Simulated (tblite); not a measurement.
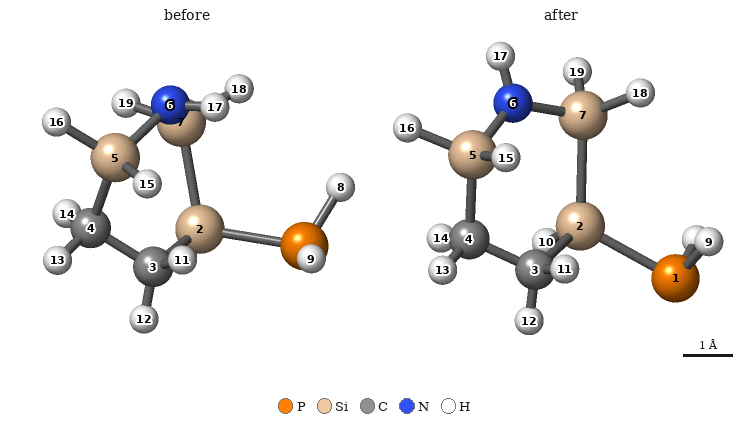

The structure of C2H12NPSi3 before (left) and after (right) a relaxation, at one scale.

Style: ball-and-stick. Shown at a tilt.

Theory: tblite 0.8.0, GFN2-xTB geometry optimisation, gas phase. 

### Describe what moved and what it gained.

After 170 geometry steps the energy has fallen by 133.2 kJ/mol. The atom that moves furthest after the best rigid fit is H17 (2.22 Å). By element the largest moves are H 2.22 Å, P 0.84 Å, Si 0.76 Å, N 0.73 Å, C 0.35 Å. Near-neighbour distances that change, for instance: P1–H8 1.465 → 1.380 Å, Si2–Si7 2.244 → 2.323 Å, Si2–C3 1.864 → 1.914 Å, N6–Si7 1.780 → 1.737 Å. Among the angles between lasting bonds that change: H8–P1–H9 109.1° → 92.1°, Si5–N6–Si7 114.2° → 130.2°, Si2–P1–H8 108.1° → 93.8°. Among other motions, torsion angles change about Si2–Si7 by about 60°. The run took 3.5 s on 1 thread of Arm Neoverse N1, with other jobs on the host.
